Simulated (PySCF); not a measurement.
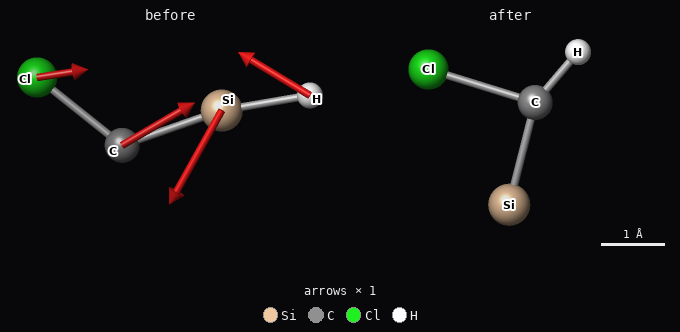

The structure of CHClSi before (left) and after (right) a relaxation, at one scale. The red arrows give the displacements, at their true length.

Style: ball-and-stick. Shown at a tilt.

Level of theory: PySCF, RKS PBE0-D4/def2-TZVP, density fitting. 

Q: Describe what moved and what it gained.

A: Over 53 geometry steps the energy falls by 264.2 kJ/mol. The atom that moves furthest after the best rigid fit is the Si atom (1.75 Å). By element the largest moves are Si 1.75 Å, C 1.38 Å, H 1.35 Å, Cl 0.85 Å. Some distances before and after: C–H 3.169 → 1.079 Å, H–Si 1.458 → 2.719 Å, Cl–Si 3.040 → 2.528 Å, C–Cl 1.749 → 1.807 Å. New bonds form, among them: C–H (3.17 → 1.08 Å). Bonds break, among them: H–Si (1.46 → 2.72 Å). Among the angles between lasting bonds that change: Si–C–Cl 122.3° → 92.0°.

Run time: the PBE0-D4/def2-TZVP relaxation behind this (4 atoms in its input) took 5.3 min on 2 threads of Arm Neoverse V1. The host was shared with other jobs, which can slow a run.
